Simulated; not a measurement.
**CH4F2OSi: density, localisation and related maps**

```yaml
atoms:
  - { symbol: Si, position_ang: [-0.5353, 0.0815, 0.6800] }
  - { symbol: C, position_ang: [0.9685, -0.1139, -0.3921] }
  - { symbol: O, position_ang: [-1.7465, 0.1640, -0.4268] }
  - { symbol: H, position_ang: [-1.2539, 0.0800, -1.2549] }
  - { symbol: F, position_ang: [-0.5044, 1.3965, 1.6045] }
  - { symbol: F, position_ang: [-0.7618, -1.1420, 1.6984] }
  - { symbol: H, position_ang: [1.9158, -0.1993, 0.1598] }
  - { symbol: H, position_ang: [1.0550, 0.7561, -1.0626] }
  - { symbol: H, position_ang: [0.8626, -1.0230, -1.0062] }
```

Not at a stationary point (largest force 0.7 eV/Å).

The calculation used RKS PBE0-D4/def2-SVP.

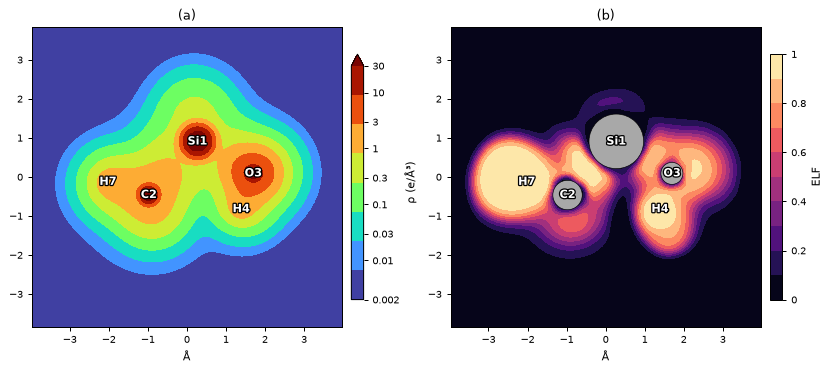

Figure 1. (a) electron density; (b) electron localisation function on the plane of atoms Si1, O3 and H4. Grey discs cover the atomic cores in the ELF map.

**What do the fields say about this system?**

Atoms in the plane: Si, C, O and H. Si–O (1.64 Å): ρ at the midpoint is about 1.2 e/Å³; the ELF peaks at about 0.90 between the atoms: a polar covalent bond. C–Si (1.86 Å): ρ is about 1 e/Å³ halfway; the ELF peaks at about 0.95 between the atoms, as expected for a shared electron pair. O–H (0.97 Å): the density is about 3.6 e/Å³ at the midpoint; the ELF climbs to about 1 towards the hydrogen, as it does in any bond to H (an ordinary covalent bond to hydrogen). C–H (1.10 Å): the density is about 1.9 e/Å³ at the midpoint; the ELF climbs to about 1 towards the hydrogen (a covalent bond by its length). The ELF also peaks beside O3, away from the bonds: lone-pair regions.

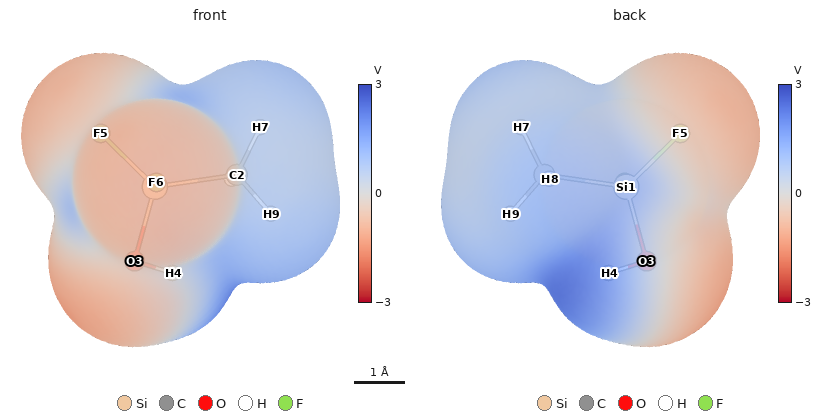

Figure 2. The electrostatic potential painted on the density surface at 0.001 e/bohr³, seen from the front and from behind; red is negative and blue positive.

**Which sites attract a positive test charge, and which a negative one?**

A positive charge is drawn to the negative regions and a negative charge to the positive ones. The most negative region (about −1.2 V, or −28 kcal/mol for a unit charge) lies over O3, the most positive (about +2.3 V, or +53 kcal/mol for a unit charge) over H4. O3 is a likely acceptor of a hydrogen bond.

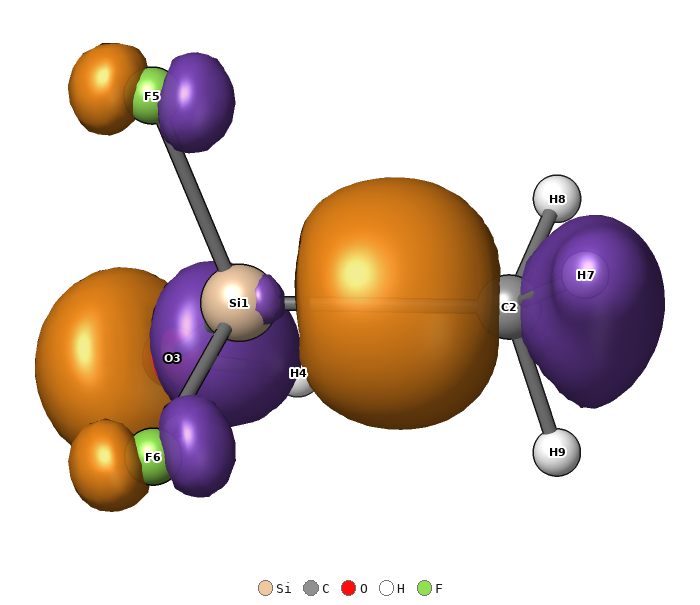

Figure 3. The HOMO at ±0.2 Å⁻³ᐟ² (orange and purple are the two phases), seen from one side.

**What is the character of this orbital?**

By Hirshfeld shares it lies mainly on C2 (about 30 %), O3 (about 30 %) and Si1 (about 15 %). Its energy is −9.67 eV.

Run time: the PBE0-D4/def2-SVP relaxation behind this (9 atoms in its input) took 18 s of wall time on 2 threads of Arm Neoverse V2, with a peak memory of 0.19 GiB. Command: `dft run input.yaml --threads 2 --pin off --max-ram 3072MiB --backend cpu --events-out ev --progress --plain --runs-dir out`. The host was shared, and the program was a development build.
